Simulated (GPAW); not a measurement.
# Eigenchannels: Ga chain with one atom pushed 0.3 Å aside at constant bond length

The transmission of a Ga chain with one atom pushed 0.3 Å aside at constant bond length is taken apart here into eigenchannels, independent ways through the junction (PBE in GPAW, DZP basis). They are numbered by size at each energy, so that one number can stand for different waves at different energies. The atoms stand where they were built, without relaxation. Both spins are treated alike.

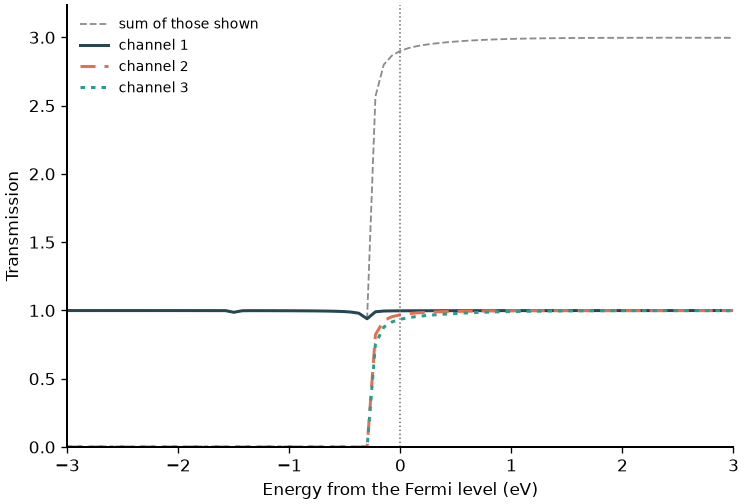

At the Fermi level channel 1, channel 2 and channel 3 pass 1.00, 0.97 and 0.94 of an electron wave for each spin. In this window channel 2 passes more than a tenth only from −0.23 eV on. The leads are straight, evenly spaced chains, which a free chain of such atoms needn't be. Between the leads the chain isn't straight: an atom stands 0.3 Å off the axis.

Unless a measurement is named, the values are calculated.

Run time: 37 s on 1 thread of Arm Neoverse V1, shared host (GPAW, transmission, PBE, LCAO, Ga, 11 atoms, k-mesh 1×1×3, basis dzp, transverse mesh 1×1).
